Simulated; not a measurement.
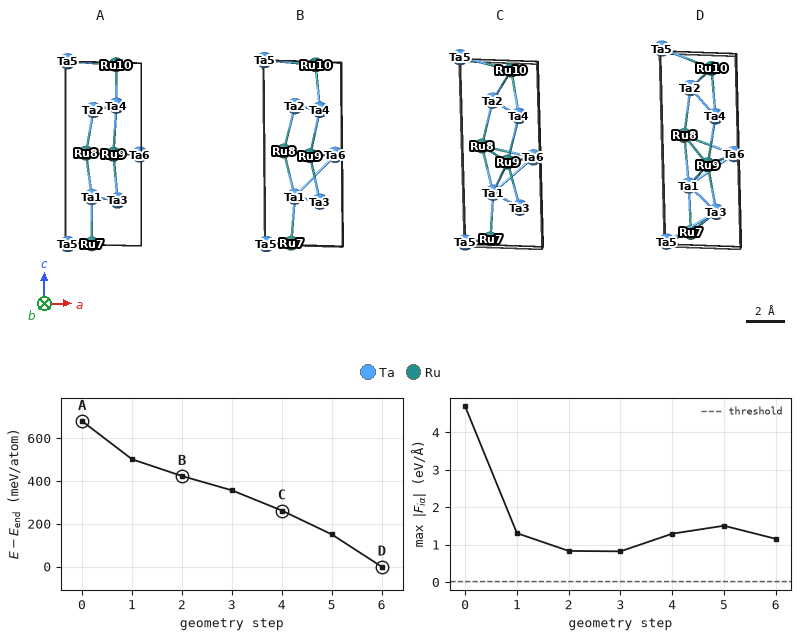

Frames of a relaxation of a crystal of Ta3Ru2 (a generated structure, set up in P1) (coarse preliminary run), marked on the history of the run. A ball-and-stick model of the cell of the calculation, seen along the b axis.

All numbers below come from DFT PBE, scalar-relativistic, plane waves, PAW.

The input:
```yaml
crystal:
  lattice:
    - [4.639051213, -0.048157141, -0.0365229147]
    - [-2.361230914, 4.1330545457, -0.0255115101]
    - [-0.076157624, -0.1053958025, 9.6504378465]
  atoms:
    - { symbol: Ta, position: [0.3460085442, 0.6693923098, 0.261528418] }
    - { symbol: Ta, position: [0.3686684639, 0.6410146218, 0.7372091977] }
    - { symbol: Ta, position: [0.6877581314, 0.3593199185, 0.2457784786] }
    - { symbol: Ta, position: [0.6715355687, 0.3331790915, 0.7640622486] }
    - { symbol: Ta, position: [0.0276184566, 1.01029551, 0.0003876359] }
    - { symbol: Ta, position: [-0.0188837887, 0.9754592291, 0.4999015711] }
    - { symbol: Ru, position: [0.3467013631, 0.7003861491, 0.0047434926] }
    - { symbol: Ru, position: [0.2707620294, 0.6199789492, 0.5001049934] }
    - { symbol: Ru, position: [0.6318060102, 0.3496164967, 0.4977945869] }
    - { symbol: Ru, position: [0.6680252212, 0.3413577243, -0.0115106229] }
basis:
  ecutwfc: 420
kpoints:
  mp_grid: { grid: [6, 6, 2] }
hamiltonian:
  xc: pbe
scf:
  occupations: { method: gaussian, width: 0.2 }
  lower_state_search: "off"
output:
  forces: true
  stress: true
  eigenvalues: true
relax:
  adjacent_minimum: "off"
  f_tol: 0.025
  max_steps: 60
  cell: { stress_tol: 0.25 }
```

Run as
```bash
dft run input.yaml --threads 1 --pin off --max-ram 2560MiB --backend cpu --events-out ev --progress --plain --runs-dir out
```

**What happens along the run?**

The run was cut off at its time limit before the relaxation converged, so the last structure is only a point on the way. Over 6 geometry steps the energy falls by 681 meV per atom. Largest force component: 4.7 eV/Å at the start, 1.2 eV/Å at the end. Pressure: 10.20 GPa at the start and 1.43 GPa at the end. Ta4 moves most relative to the cell: 0.94 Å along [1 −1 −3]. By element the largest moves are Ta 0.94 Å, Ru 0.78 Å. The volume changes by −0.8 %, with a 4.639 → 4.609 Å (−0.6 %), b 4.760 → 4.513 Å (−5.2 %), c 9.651 → 10.206 Å (+5.7 %), α 90.6° → 93.8°, β 90.9° → 92.0°. Some distances before and after: Ta4–Ru8 3.842 → 2.593 Å, Ta2–Ru10 3.737 → 2.728 Å, Ta1–Ru9 3.585 → 2.583 Å, Ta4–Ru8 (another image) 3.542 → 2.657 Å. New bonds form, among them: Ta1–Ru9 (3.36 → 2.74 Å), Ta1–Ru9 (3.58 → 2.58 Å), Ta2–Ru10 (3.44 → 2.64 Å), Ta2–Ru10 (3.74 → 2.73 Å). Bond angles that change, for instance: Ta4–Ta2–Ru7 80.1° → 121.1°, Ta2–Ta4–Ru9 87.1° → 125.6°, Ta2–Ta4–Ru10 94.5° → 56.2°. The space group stays P1 (No. 1). From step 0 to 2: Ta4 moves most (0.39 Å), volume +2.7 %, energy −257 meV per atom. From step 2 to 4: Ta atoms move most (0.34 Å), volume −2.1 %, energy −161 meV per atom. From step 4 to 6: Ta2 moves most (0.37 Å), volume −1.4 %, energy −263 meV per atom.

The PBE cell relaxation behind this (10 atoms in its input) was stopped at its time limit after 7.8 min of wall time on one thread of Arm Neoverse V2, with a peak memory of 0.7 GiB. The host was shared, and the program was a development build.
